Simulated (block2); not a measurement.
**AlI (iodoaluminum): a chain of runs**

Aim: a series of 13 runs (DMRG/STO-3G) of AlI. The setting varied is the bond dimension. Input form: a Python script.

The results are computed with block2 0.5.4.

2 further runs of the same task are left out: 2 set aside as unsound or not needed.

### Step 1. Starting point

The species is AlI (2 atoms), meant as a singlet with charge 0. As SMILES, `[Al][I]`. The bond length is the measured one.

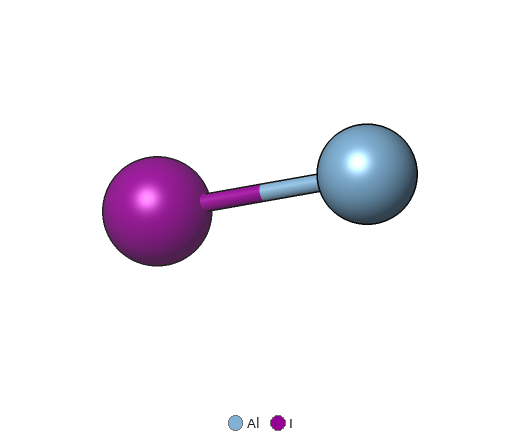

Viewed from a chosen angle; aluminium light blue, iodine purple.

### Step 2. A single-point energy at DMRG/STO-3G (run 2)

run_dmrg.py reads:

```python
import numpy as np
from pyscf import gto, scf
from pyblock2._pyscf.ao2mo import integrals as itg
from pyblock2.driver.core import DMRGDriver, SymmetryTypes

geom = """
Al     0.000000     0.000000     0.000000
I      0.000000     0.000000     2.537102
"""
mol = gto.M(
    atom=geom,
    basis="sto-3g",
    spin=0,
    verbose=4,
    max_memory=2000,
)
print("nao: %d" % (mol.nao))
mf = scf.RHF(mol)
mf.conv_tol = 1e-10
mf.max_cycle = 200
mf.kernel()
if not mf.converged:
    mf = mf.newton().run(mf.mo_coeff, mf.mo_occ)
print(f"SCF energy: {mf.e_tot:.10f}")
ncas, n_elec, spin, ecore, h1e, g2e, orb_sym = itg.get_rhf_integrals(mf, ncore=23, ncas=13, pg_symm=False, g2e_symm=1)
dmrg = DMRGDriver(scratch="./tmp", symm_type=SymmetryTypes.SU2, stack_mem=1500 << 20, n_threads=1)
# order the orbitals along the chain
idx = dmrg.orbital_reordering(h1e, g2e, method="fiedler")
print("orbital order:", idx.tolist())
h1e = h1e[np.ix_(idx, idx)]
g2e = g2e[np.ix_(idx, idx, idx, idx)]
orb_sym = np.array(orb_sym)[idx]
dmrg.initialize_system(n_sites=ncas, n_elec=n_elec, spin=spin, orb_sym=orb_sym)
mpo = dmrg.get_qc_mpo(h1e=h1e, g2e=g2e, ecore=ecore, iprint=0)
psi = dmrg.get_random_mps(tag="GS", bond_dim=5, nroots=1)
bond_dims = [5] * 3 + [10] * 4
noises = [0.0001] * 3 + [1e-05] * 4 + [0]
thrds = [1e-08] * 7
e = dmrg.dmrg(mpo, psi, n_sweeps=13, tol=1e-07, bond_dims=bond_dims, noises=noises, thrds=thrds, iprint=1)
ms, dws, es = dmrg.get_dmrg_results()
print("DW: %.3e" % (dws[-1]))
print("total energy: %.10f" % (e))
dm1 = dmrg.get_1pdm(psi)
print("NOONs:", np.round(np.linalg.eigvalsh(dm1)[::-1], 5).tolist())
c_act = mf.mo_coeff[:, 23:36][:, idx]
dm_ao = c_act @ dm1 @ c_act.T + 2 * mf.mo_coeff[:, :23] @ mf.mo_coeff[:, :23].T
print("dipole / D:", np.round(scf.hf.dip_moment(mol, dm_ao, verbose=0), 4).tolist())
print("max block entropy: %.4f" % (max(dmrg.get_bipartite_entanglement(psi))))
```

Run with:

```console
python run_dmrg.py
```

The log of the run:

```text
[INPUT] verbose = 4
[INPUT] num. atoms = 2
[INPUT] num. electrons = 66
[INPUT] charge = 0
[INPUT] spin (= nelec alpha-beta = 2S) = 0
[INPUT] symmetry False subgroup None
[INPUT] Mole.unit = angstrom
[INPUT] Symbol           X                Y                Z      unit          X                Y                Z       unit  Magmom
[INPUT]  1 Al     0.000000000000   0.000000000000   0.000000000000 AA    0.000000000000   0.000000000000   0.000000000000 Bohr   0.0
[INPUT]  2 I      0.000000000000   0.000000000000   2.537102000000 AA    0.000000000000   0.000000000000   4.794427930086 Bohr   0.0

nuclear repulsion = 143.708490365732
number of shells = 16
number of NR pGTOs = 108
number of NR cGTOs = 36
basis = sto-3g
ecp = {}
CPU time:         0.47
nao: 36

[... 35 lines left out ...]
converged SCF energy = -7089.74716022623
SCF energy: -7089.7471602262
[... 23 lines left out ...]
Sweep =    7 | Direction = backward | Bond dimension =   10 | Noise =  0.00e+00 | Dav threshold =  1.00e-08
Time elapsed =      1.274 | E =   -7089.7843526153 | DE = -1.15e-04 | DW = 2.03781e-04

Sweep =    8 | Direction =  forward | Bond dimension =   10 | Noise =  0.00e+00 | Dav threshold =  1.00e-08
Time elapsed =      1.400 | E =   -7089.7842293156 | DE = 1.23e-04 | DW = 1.49277e-04

Sweep =    9 | Direction = backward | Bond dimension =   10 | Noise =  0.00e+00 | Dav threshold =  1.00e-08
Time elapsed =      1.518 | E =   -7089.7842300625 | DE = -7.47e-07 | DW = 1.49221e-04

Sweep =   10 | Direction =  forward | Bond dimension =   10 | Noise =  0.00e+00 | Dav threshold =  1.00e-08
Time elapsed =      1.642 | E =   -7089.7842300628 | DE = -2.78e-10 | DW = 1.49258e-04

DW: 1.493e-04
total energy: -7089.7842300628
NOONs: [2.0, 2.0, 2.0, 2.0, 2.0, 1.99968, 1.99846, 1.99846, 1.99312, 1.91536, 0.03909, 0.03909, 0.01676]
dipole / D: [0.0, -0.0, -5.4189]
max block entropy: 0.2212
```

It took 3.3 s on 1 thread of Arm Neoverse V1, shared host; peak memory 0.23 GiB.

### Step 3. A single-point energy at DMRG/STO-3G (run 3)

run_dmrg.py reads:

```python
import numpy as np
from pyscf import gto, scf
from pyblock2._pyscf.ao2mo import integrals as itg
from pyblock2.driver.core import DMRGDriver, SymmetryTypes

mol = gto.M(atom="""
Al     0.000000     0.000000     0.000000
I      0.000000     0.000000     2.537102
""", basis="sto-3g", verbose=3)
print("basis functions = %d" % (mol.nao))
mf = scf.RHF(mol)
mf.conv_tol = 1e-10
mf.max_cycle = 200
mf.kernel()
if not mf.converged:
    mf = mf.newton().run(mf.mo_coeff, mf.mo_occ)
print(f"reference energy = {mf.e_tot:.10f}")
ncas, n_elec, spin, ecore, h1e, g2e, orb_sym = itg.get_rhf_integrals(mf, ncore=23, ncas=13, pg_symm=False, g2e_symm=1)
drv = DMRGDriver(scratch="./tmp", symm_type=SymmetryTypes.SU2, stack_mem=1500 << 20, n_threads=1)
# order the orbitals along the chain
idx = drv.orbital_reordering(h1e, g2e, method="fiedler")
print("orbital order:", idx.tolist())
h1e = h1e[np.ix_(idx, idx)]
g2e = g2e[np.ix_(idx, idx, idx, idx)]
orb_sym = np.array(orb_sym)[idx]
drv.initialize_system(n_sites=ncas, n_elec=n_elec, spin=spin, orb_sym=orb_sym)
mpo = drv.get_qc_mpo(h1e=h1e, g2e=g2e, ecore=ecore, iprint=1)
mps = drv.get_random_mps(tag="GS", bond_dim=10, nroots=1)
bond_dims = [10] * 3 + [20] * 4
noises = [0.0001] * 3 + [1e-05] * 4 + [0]
thrds = [1e-08] * 7
e = drv.dmrg(mpo, mps, n_sweeps=13, tol=1e-07, bond_dims=bond_dims, noises=noises, thrds=thrds, iprint=1)
ms, dws, es = drv.get_dmrg_results()
print("DW = %.3e" % (dws[-1]))
print(f"final energy = {e:.10f}")
dm1 = drv.get_1pdm(mps)
print("occupation numbers =", np.round(np.linalg.eigvalsh(dm1)[::-1], 5).tolist())
c_act = mf.mo_coeff[:, 23:36][:, idx]
dm_ao = c_act @ dm1 @ c_act.T + 2 * mf.mo_coeff[:, :23] @ mf.mo_coeff[:, :23].T
print("dipole / D =", np.round(scf.hf.dip_moment(mol, dm_ao, verbose=0), 4).tolist())
print("largest bipartite entropy = %.4f" % (max(drv.get_bipartite_entanglement(mps))))
```

Run with:

```console
python run_dmrg.py
```

The log of the run:

```text
basis functions = 36
converged SCF energy = -7089.74716022623
reference energy = -7089.7471602262
orbital order: [10, 11, 12, 6, 9, 5, 8, 7, 0, 2, 1, 4, 3]
integral symmetrize error =  0.0
integral cutoff error =  0.0
mpo terms =      16586

[... 34 lines left out ...]
Sweep =    5 | Direction = backward | Bond dimension =   20 | Noise =  1.00e-05 | Dav threshold =  1.00e-08
Time elapsed =      1.300 | E =   -7089.7850315284 | DE = -7.68e-05 | DW = 3.36543e-05

Sweep =    6 | Direction =  forward | Bond dimension =   20 | Noise =  1.00e-05 | Dav threshold =  1.00e-08
Time elapsed =      1.529 | E =   -7089.7850319532 | DE = -4.25e-07 | DW = 3.31714e-05

Sweep =    7 | Direction = backward | Bond dimension =   20 | Noise =  0.00e+00 | Dav threshold =  1.00e-08
Time elapsed =      1.734 | E =   -7089.7850335736 | DE = -1.62e-06 | DW = 3.25523e-05

Sweep =    8 | Direction =  forward | Bond dimension =   20 | Noise =  0.00e+00 | Dav threshold =  1.00e-08
Time elapsed =      1.950 | E =   -7089.7850336356 | DE = -6.20e-08 | DW = 3.26059e-05

DW = 3.261e-05
final energy = -7089.7850336356
occupation numbers = [2.0, 2.0, 2.0, 2.0, 2.0, 1.99988, 1.99788, 1.99785, 1.99093, 1.91404, 0.04037, 0.04034, 0.01871]
dipole / D = [0.0, -0.0, -5.3611]
largest bipartite entropy = 0.2354
```

Run time: 3.6 s. Hardware: 1 thread of Arm Neoverse V1, shared host; peak memory 0.23 GiB.

Run 4 isn't shown in full; the table further down has it.

### Step 4. A single-point energy at DMRG/STO-3G (run 5)

job.py reads:

```python
import numpy as np
from pyscf import gto, scf
from pyblock2._pyscf.ao2mo import integrals as itg
from pyblock2.driver.core import DMRGDriver, SymmetryTypes

geom = """
Al     0.000000     0.000000     0.000000
I      0.000000     0.000000     2.537102
"""
mol = gto.M(
    atom=geom,
    basis="sto-3g",
    charge=0,
    verbose=3,
)
print("nao = %d" % (mol.nao))
mf = scf.RHF(mol)
mf.conv_tol = 1e-10
mf.max_cycle = 200
mf.kernel()
if not mf.converged:
    mf = mf.newton().run(mf.mo_coeff, mf.mo_occ)
print(f"E(HF) = {mf.e_tot:.10f}")
ncas, n_elec, spin, ecore, h1e, g2e, orb_sym = itg.get_rhf_integrals(mf, ncore=23, ncas=13, pg_symm=False, g2e_symm=1)
dmrg = DMRGDriver(scratch="./tmp", symm_type=SymmetryTypes.SU2, stack_mem=1500 << 20, n_threads=1)
idx = dmrg.orbital_reordering(h1e, g2e, method="fiedler")
print("orbital order:", idx.tolist())
h1e = h1e[np.ix_(idx, idx)]
g2e = g2e[np.ix_(idx, idx, idx, idx)]
orb_sym = np.array(orb_sym)[idx]
dmrg.initialize_system(n_sites=ncas, n_elec=n_elec, spin=spin, orb_sym=orb_sym)
mpo = dmrg.get_qc_mpo(h1e=h1e, g2e=g2e, ecore=ecore, iprint=1)
psi = dmrg.get_random_mps(tag="GS", bond_dim=25, nroots=1)
bond_dims = [25] * 3 + [50] * 4
noises = [0.0001] * 3 + [1e-05] * 4 + [0]
thrds = [1e-08] * 7
e = dmrg.dmrg(mpo, psi, n_sweeps=13, tol=1e-07, bond_dims=bond_dims, noises=noises, thrds=thrds, iprint=1)
ms, dws, es = dmrg.get_dmrg_results()
print("DW = %.3e" % (dws[-1]))
print(f"total energy = {e:.10f}")
dm1 = dmrg.get_1pdm(psi)
print("NOONs =", np.round(np.linalg.eigvalsh(dm1)[::-1], 5).tolist())
c_act = mf.mo_coeff[:, 23:36][:, idx]
dm_ao = c_act @ dm1 @ c_act.T + 2 * mf.mo_coeff[:, :23] @ mf.mo_coeff[:, :23].T
print("dipole moment (debye) =", np.round(scf.hf.dip_moment(mol, dm_ao, verbose=0), 4).tolist())
print("largest bipartite entropy = %.4f" % (max(dmrg.get_bipartite_entanglement(psi))))
```

Run with:

```console
python job.py
```

The log of the run:

```text
nao = 36
converged SCF energy = -7089.74716022623
E(HF) = -7089.7471602262
orbital order: [10, 11, 12, 6, 9, 5, 8, 7, 0, 2, 1, 4, 3]
integral symmetrize error =  0.0
integral cutoff error =  0.0
mpo terms =      16586

[... 31 lines left out ...]
Sweep =    4 | Direction =  forward | Bond dimension =   50 | Noise =  1.00e-05 | Dav threshold =  1.00e-08
Time elapsed =      2.276 | E =   -7089.7853913449 | DE = -4.07e-05 | DW = 9.86534e-07

Sweep =    5 | Direction = backward | Bond dimension =   50 | Noise =  1.00e-05 | Dav threshold =  1.00e-08
Time elapsed =      2.876 | E =   -7089.7853938586 | DE = -2.51e-06 | DW = 7.81315e-07

Sweep =    6 | Direction =  forward | Bond dimension =   50 | Noise =  1.00e-05 | Dav threshold =  1.00e-08
Time elapsed =      3.480 | E =   -7089.7853938591 | DE = -5.53e-10 | DW = 1.01855e-06

Sweep =    7 | Direction = backward | Bond dimension =   50 | Noise =  0.00e+00 | Dav threshold =  1.00e-08
Time elapsed =      4.010 | E =   -7089.7853938848 | DE = -2.56e-08 | DW = 7.07753e-07

DW = 7.078e-07
total energy = -7089.7853938848
NOONs = [2.0, 2.0, 2.0, 2.0, 2.0, 1.99989, 1.99725, 1.99725, 1.9906, 1.91391, 0.041, 0.041, 0.0191]
dipole moment (debye) = [0.0, 0.0, -5.3302]
largest bipartite entropy = 0.2438
```

Wall time 6 s (1 thread of Arm Neoverse V1, shared host); peak memory 0.24 GiB.

Runs 6 to 14 aren't shown in full; the table further down has their settings and results.

### Step 5. The doublet cation: a single-point energy at DMRG/STO-3G (run 15)

block2_dmrg.py reads:

```python
import numpy as np
from pyscf import gto, scf
from pyblock2._pyscf.ao2mo import integrals as itg
from pyblock2.driver.core import DMRGDriver, SymmetryTypes

geom = """
Al     0.000000     0.000000     0.000000
I      0.000000     0.000000     2.537102
"""
mol = gto.M(
    atom=geom,
    basis="sto-3g",
    charge=1,
    spin=1,
    verbose=4,
)
print("basis functions = %d" % (mol.nao))
mf = scf.ROHF(mol)
mf.conv_tol = 1e-10
mf.max_cycle = 200
mf.kernel()
if not mf.converged:
    mf = mf.newton().run(mf.mo_coeff, mf.mo_occ)
print("SCF energy = %.10f" % (mf.e_tot))
ncas, n_elec, spin, ecore, h1e, g2e, orb_sym = itg.get_rhf_integrals(mf, ncore=23, ncas=13, pg_symm=False, g2e_symm=1)
driver = DMRGDriver(scratch="./tmp", symm_type=SymmetryTypes.SU2, stack_mem=1500 << 20, n_threads=1)
# order the orbitals along the chain
idx = driver.orbital_reordering(h1e, g2e, method="fiedler")
print("orbital order:", idx.tolist())
h1e = h1e[np.ix_(idx, idx)]
g2e = g2e[np.ix_(idx, idx, idx, idx)]
orb_sym = np.array(orb_sym)[idx]
driver.initialize_system(n_sites=ncas, n_elec=n_elec, spin=spin, orb_sym=orb_sym)
mpo = driver.get_qc_mpo(h1e=h1e, g2e=g2e, ecore=ecore, iprint=0)
ket = driver.get_random_mps(tag="GS", bond_dim=75, nroots=1)
bond_dims = [75] * 3 + [150] * 4
noises = [0.0001] * 3 + [1e-05] * 4 + [0]
thrds = [1e-09] * 7
e = driver.dmrg(mpo, ket, n_sweeps=13, tol=1e-06, bond_dims=bond_dims, noises=noises, thrds=thrds, iprint=1)
ms, dws, es = driver.get_dmrg_results()
print("discarded weight = %.3e" % (dws[-1]))
print("final energy = %.10f" % (e))
dm1 = driver.get_1pdm(ket)
print("occupation numbers =", np.round(np.linalg.eigvalsh(dm1)[::-1], 5).tolist())
c_act = mf.mo_coeff[:, 23:36][:, idx]
dm_ao = c_act @ dm1 @ c_act.T + 2 * mf.mo_coeff[:, :23] @ mf.mo_coeff[:, :23].T
print("dipole / D =", np.round(scf.hf.dip_moment(mol, dm_ao, verbose=0), 4).tolist())
print(f"max block entropy = {max(driver.get_bipartite_entanglement(ket)):.4f}")
```

Run with:

```console
python block2_dmrg.py
```

The log of the run:

```text
[INPUT] verbose = 4
[INPUT] num. atoms = 2
[INPUT] num. electrons = 65
[INPUT] charge = 1
[INPUT] spin (= nelec alpha-beta = 2S) = 1
[INPUT] symmetry False subgroup None
[INPUT] Mole.unit = angstrom
[INPUT] Symbol           X                Y                Z      unit          X                Y                Z       unit  Magmom
[INPUT]  1 Al     0.000000000000   0.000000000000   0.000000000000 AA    0.000000000000   0.000000000000   0.000000000000 Bohr   0.0
[INPUT]  2 I      0.000000000000   0.000000000000   2.537102000000 AA    0.000000000000   0.000000000000   4.794427930086 Bohr   0.0

nuclear repulsion = 143.708490365732
number of shells = 16
number of NR pGTOs = 108
number of NR cGTOs = 36
basis = sto-3g
ecp = {}
CPU time:         0.48
basis functions = 36

[... 45 lines left out ...]
converged SCF energy = -7089.56151935356
SCF energy = -7089.5615193536
[... 14 lines left out ...]
Sweep =    4 | Direction =  forward | Bond dimension =  150 | Noise =  1.00e-05 | Dav threshold =  1.00e-09
Time elapsed =      9.040 | E =   -7089.6047269384 | DE = -2.59e-09 | DW = 3.82398e-09

Sweep =    5 | Direction = backward | Bond dimension =  150 | Noise =  1.00e-05 | Dav threshold =  1.00e-09
Time elapsed =     11.967 | E =   -7089.6047269474 | DE = -9.04e-09 | DW = 2.78703e-09

Sweep =    6 | Direction =  forward | Bond dimension =  150 | Noise =  1.00e-05 | Dav threshold =  1.00e-09
Time elapsed =     14.815 | E =   -7089.6047269474 | DE = -2.80e-12 | DW = 3.85191e-09

Sweep =    7 | Direction = backward | Bond dimension =  150 | Noise =  0.00e+00 | Dav threshold =  1.00e-07
Time elapsed =     16.781 | E =   -7089.6047269335 | DE = 1.39e-08 | DW = 6.98872e-19

discarded weight = 6.989e-19
final energy = -7089.6047269335
occupation numbers = [2.0, 2.0, 2.0, 2.0, 2.0, 1.99797, 1.98953, 1.98953, 1.92549, 1.00269, 0.03279, 0.031, 0.031]
dipole / D = [0.0, -0.0, 0.8877]
max block entropy = 0.4113
```

It took 19 s on 1 thread of Arm Neoverse V1, shared host; peak memory 0.34 GiB.

### Step 6. The series

```tsv
run	bond dimension	bond dims	partner	energy (Eh)	wall time
2	10	(5, 10)	base	-7089.784230	3.3 s
3	20	(10, 20)	base	-7089.785034	3.6 s
4	35	(17, 35)	base	-7089.785394	4.5 s
5	50	(25, 50)	base	-7089.785394	6 s
6	75	(37, 75)	base	-7089.785394	8.1 s
7	100	(50, 100)	base	-7089.785394	11 s
9	10	(5, 10)	cation	-7089.600073	3.6 s
10	20	(10, 20)	cation	-7089.603863	3.9 s
11	35	(17, 35)	cation	-7089.604485	4.8 s
12	50	(25, 50)	cation	-7089.604720	7.2 s
13	75	(37, 75)	cation	-7089.604727	8.7 s
14	100	(50, 100)	cation	-7089.604727	12 s
15	150	(75, 150)	cation	-7089.604727	19 s
```

Convergence of the total energy of singlet AlI with the bond dimension, against the last point:

```tsv
bond dimension	from the last (mEh)	wall time
10	+1.164	3.3 s
20	+0.360	3.6 s
35	+0.000	4.5 s
50	+0.000	6 s
75	+0.000	8.1 s
100	+0.000	11 s
```

Convergence of the dipole moment (of the density that the program reports) of singlet AlI with the bond dimension, against the last point:

```tsv
bond dimension	from the last (D)	wall time
10	+0.0887	3.3 s
20	+0.0309	3.6 s
35	+0.0005	4.5 s
50	+0.0000	6 s
75	+0.0000	8.1 s
100	+0.0000	11 s
```

### Step 7. Summary of results

| quantity | value |
| --- | --- |
| doublet cation, run 15: total energy | -7089.60473 Eh |
| vertical ionisation energy (to the doublet cation) (run 2, bond dimension 10) | 5.011 eV |
| vertical ionisation energy (to the doublet cation) (run 3, bond dimension 20) | 4.930 eV |
| vertical ionisation energy (to the doublet cation) (run 4, bond dimension 35) | 4.923 eV |
| vertical ionisation energy (to the doublet cation) (run 5, bond dimension 50) | 4.916 eV |
| vertical ionisation energy (to the doublet cation) (run 6, bond dimension 75) | 4.916 eV |
| vertical ionisation energy (to the doublet cation) (run 7, bond dimension 100) | 4.916 eV |

For the total energy of singlet AlI to stay within 1 mEh of the last point, 20 is the first point of the series from which all later ones do (3.6 s against 11 s). For the total energy of singlet AlI to stay within 0.1 mEh of the last point, 35 is the first point of the series from which all later ones do (4.5 s against 11 s). For the dipole moment (of the density that the program reports) of singlet AlI to stay within 0.05 D of the last point, 20 is the first point of the series from which all later ones do (3.6 s against 11 s). For the dipole moment (of the density that the program reports) of singlet AlI to stay within 0.01 D of the last point, 35 is the first point of the series from which all later ones do (4.5 s against 11 s). In runs 2, 3, 4, 5, 6, 7, 9, 10 and more the basis is minimal, so the values are rough. In runs 2, 3, 4, 5, 6, 7, 9, 10 and more relativity is left out where basis or elements ask for it. All runs together took 96 s, the longest 19 s.
